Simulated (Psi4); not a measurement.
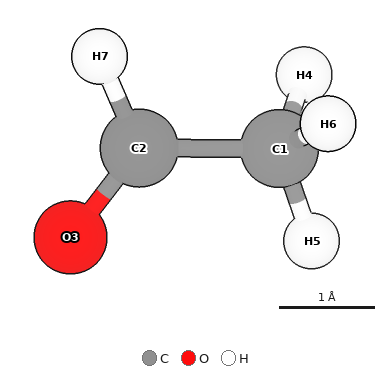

The structure as given in the input (ball-and-stick view, seen at a tilt; atoms are numbered from 1 in the order of the input).

# Single-point calculation of C$_{2}$H$_{4}$O

System: C$_{2}$H$_{4}$O.
Method: PBE0/cc-pVDZ, RKS (Psi4 1.11).

The geometry comes from this level: PBE0-D4/def2-TZVP.

## Input (calc.in)
```
memory 1.6 GB

molecule {
  0 1
  C     -0.94461740     0.60278484    -0.48411004
  C      1.26226146    -0.79967540     0.58180888
  O      2.94653656    -1.68743094    -0.64955556
  H     -2.69652580    -0.34224830     0.07866930
  H     -0.82403397     0.71461883    -2.53548334
  H     -1.01168378     2.50201629     0.33279967
  H      1.26806292    -0.99006531     2.67590888
  units bohr
  symmetry c1
}

set {
  basis                cc-pVDZ
  puream               true
  scf_type             pk
  dft_radial_points    15
  dft_spherical_points 26
}

energy("pbe0")
```

Run on 1 thread of Intel Xeon @ 2.70GHz, 189 GiB of memory available, shared host.

Run as:
```bash
psi4 -n 1 calc.in calc.out
```

## The program's output
```
Psi4 1.11 release

   => Loading Basis Set <=

    Name: CC-PVDZ
    Role: ORBITAL
    Keyword: BASIS

         ---------------------------------------------------------
                                   SCF
                              RKS Reference
                        1 Threads,   1525 MiB Core
         ---------------------------------------------------------

  ==> Geometry <==

    Molecular point group: c1
    Full point group: C1

    Geometry (in Bohr), charge = 0, multiplicity = 1:

       Center              X                  Y                   Z               Mass
    ------------   -----------------  -----------------  -----------------  -----------------
         C           -2.026963605419     1.226366365280    -0.287386642587    12.000000000000
         C            0.179915254581    -0.176093874720     0.778532277413    12.000000000000
         O            1.864190354581    -1.063849414720    -0.452832162587    15.994914619570
         H           -3.778872005419     0.281333225280     0.275392697413     1.007825032230
         H           -1.906380175419     1.338200355280    -2.338759942587     1.007825032230
         H           -2.094029985419     3.125597815280     0.529523067413     1.007825032230
         H            0.185716714581    -0.366483784720     2.872632277413     1.007825032230

  Running in c1 symmetry.

  Rotational constants: A =      1.91852  B =      0.34191  C =      0.30657 [cm^-1]
  Rotational constants: A =  57515.64193  B =  10250.28532  C =   9190.67570 [MHz]
  Nuclear repulsion =   69.998184096392080

  Charge       = 0
  Multiplicity = 1
  Electrons    = 24
  Nalpha       = 12
  Nbeta        = 12

  ==> Algorithm <==

  SCF Algorithm Type is PK.
  DIIS enabled.
  MOM disabled.
  Fractional occupation disabled.
  Guess Type is SAD.
  Energy threshold   = 1.00e-06
  Density threshold  = 1.00e-06
  Integral threshold = 1.00e-12

  ==> Primary Basis <==

  Basis Set: CC-PVDZ
    Blend: CC-PVDZ
    Number of shells: 30
    Number of basis functions: 62
    Number of Cartesian functions: 65
    Spherical Harmonics?: true
    Max angular momentum: 2

  ==> DFT Potential <==

   => LibXC <=

    Version 7.1.2

   => Composite Functional: PBE0 <=

    PBE0 Hyb-GGA Exchange-Correlation Functional

    Deriv               =              1
    GGA                 =           TRUE
    Meta                =          FALSE

    Exchange Hybrid     =           TRUE
    MP2 Hybrid          =          FALSE

   => Exchange Functionals <=

    0.7500   Perdew, Burke & Ernzerhof

   => Exact (HF) Exchange <=

    0.2500               HF

   => Correlation Functionals <=

    1.0000   Perdew, Burke & Ernzerhof

   => LibXC Density Thresholds  <==

    XC_HYB_GGA_XC_PBEH:  1.00E-15

   => Molecular Quadrature <=

    Radial Scheme          =       TREUTLER
    Pruning Scheme         =           NONE
    Nuclear Scheme         =       TREUTLER

    Blocking Scheme        =         OCTREE
    BS radius alpha        =              1
    Pruning alpha          =              1
    Radial Points          =             15
    Spherical Points       =             26
    Total Points           =           2672
    Total Blocks           =             38
    Max Points             =            174
    Max Functions          =             62
    Weights Tolerance      =       1.00E-15

  ==> Integral Setup <==

  Using in-core PK algorithm.
   Calculation information:
      Number of atoms:                   7
      Number of AO shells:              30
      Number of primitives:             86
      Number of atomic orbitals:        65
      Number of basis functions:        62

      Integral cutoff                 1.00e-12
      Number of threads:                 1

  Performing in-core PK
  Using 3816162 doubles for integral storage.
  We computed 108287 shell quartets total.
  Whereas there are 108345 unique shell quartets.

  ==> DiskJK: Disk-Based J/K Matrices <==

    J tasked:                  Yes
    K tasked:                  Yes
    wK tasked:                  No
    Memory [MiB]:             1139
    Schwarz Cutoff:          1E-12

  Cached 100.0% of DFT collocation blocks in 0.005 [GiB].

  Minimum eigenvalue in the overlap matrix is 5.7287087915E-03.
  Reciprocal condition number of the overlap matrix is 1.1193729494E-03.
    Using symmetric orthogonalization.

  ==> Pre-Iterations <==

  SCF Guess: Superposition of Atomic Densities via on-the-fly atomic UHF (no occupation information).

   -------------------------
    Irrep   Nso     Nmo
   -------------------------
     A         62      62
   -------------------------
    Total      62      62
   -------------------------

  ==> Iterations <==

                        Total Energy        Delta E     RMS |[F,P]|

   @RKS iter SAD:  -153.14920225599087   -1.53149e+02   0.00000e+00
   @RKS iter   1:  -153.48914300141260   -3.39941e-01   9.93501e-03 ADIIS/DIIS
   @RKS iter   2:  -153.41610725246221    7.30357e-02   1.21612e-02 ADIIS/DIIS
   @RKS iter   3:  -153.65734743402072   -2.41240e-01   3.07211e-03 ADIIS/DIIS
   @RKS iter   4:  -153.67228140892456   -1.49340e-02   5.52274e-04 ADIIS/DIIS
   @RKS iter   5:  -153.67275737919610   -4.75970e-04   8.12745e-05 DIIS
   @RKS iter   6:  -153.67276884850784   -1.14693e-05   2.40128e-05 DIIS
   @RKS iter   7:  -153.67276985773540   -1.00923e-06   6.04489e-06 DIIS
   @RKS iter   8:  -153.67276991980671   -6.20713e-08   7.93127e-07 DIIS
  Energy and wave function converged.

  ==> Post-Iterations <==

   Electrons on quadrature grid:
      Ntotal   =   24.0377182980 ; deviation = 3.772e-02

    Orbital Energies [Eh]
    ---------------------

    Doubly Occupied:

       1A    -19.213509     2A    -10.326802     3A    -10.246987
       4A     -1.081027     5A     -0.778473     6A     -0.598901
       7A     -0.494507     8A     -0.457507     9A     -0.451255
      10A     -0.412153    11A     -0.376758    12A     -0.266236

    Virtual:

      13A     -0.011686    14A      0.081060    15A      0.109690
      16A      0.134202    17A      0.143743    18A      0.246292
      19A      0.265379    20A      0.456660    21A      0.459937
      22A      0.504301    23A      0.515260    24A      0.583423
      25A      0.608380    26A      0.645375    27A      0.661673
      28A      0.676184    29A      0.691314    30A      0.791306
      31A      0.888330    32A      0.892375    33A      1.012819
      34A      1.095629    35A      1.121814    36A      1.183215
      37A      1.202268    38A      1.395382    39A      1.405651
      40A      1.514498    41A      1.548082    42A      1.598958
      43A      1.622446    44A      1.649997    45A      1.695112
      46A      1.705251    47A      1.773830    48A      1.892858
      49A      1.893376    50A      1.989845    51A      2.183369
      52A      2.206888    53A      2.257859    54A      2.428599
      55A      2.446116    56A      2.447671    57A      2.602028
      58A      2.733002    59A      2.807703    60A      3.102006
      61A      3.361925    62A      3.466572

    Final Occupation by Irrep:
              A
    DOCC [    12 ]
    NA   [    12 ]
    NB   [    12 ]

  @RKS Final Energy:  -153.67276991980671

   => Energetics <=

    Nuclear Repulsion Energy =             69.9981840963920803
    One-Electron Energy =                -346.6834513896222916
    Two-Electron Energy =                 138.7676035846759532
    DFT Exchange-Correlation Energy =     -15.7551062112524694
    Empirical Dispersion Energy =           0.0000000000000000
    VV10 Nonlocal Energy =                  0.0000000000000000
    Total Energy =                       -153.6727699198067114

Computation Completed

Properties will be evaluated at   0.000000,   0.000000,   0.000000 [a0]

Properties computed using the SCF density matrix

 Multipole Moments:

 ------------------------------------------------------------------------------------
     Multipole            Electronic (a.u.)      Nuclear  (a.u.)        Total (a.u.)
 ------------------------------------------------------------------------------------

 L = 1.  Multiply by 2.5417464519 to convert [e a0] to [Debye]
 Dipole X            :          2.9479766           -3.7623327           -0.8143562
 Dipole Y            :         -1.7212651            2.1694872            0.4482222
 Dipole Z            :         -0.2802748            0.6630046            0.3827298
 Magnitude           :                                                    1.0052667

 ------------------------------------------------------------------------------------

	total time  =          1 seconds =       0.02 minutes

    Psi4 run time: 0:00:01.82
```

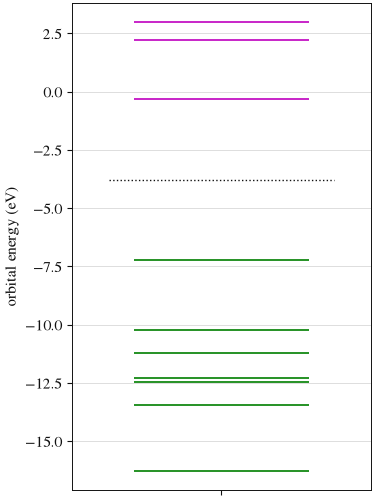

Orbital energies near the frontier; the dotted line parts filled from empty levels, and levels within 0.02 eV of each other stand side by side. Highest filled −7.24 eV, lowest empty −0.32 eV, 6.92 eV apart.

## Summary

- outcome: converged
- total energy: −153.672770 hartree
- basis functions: 62
- HOMO: −7.24 eV
- LUMO: −0.32 eV
- dipole moment: 2.56 D
- wall time: 3.3 s
- peak memory: 0.24 GiB

These settings are looser than, or depart from, a standard set-up, so the numbers are not reference values for this system.
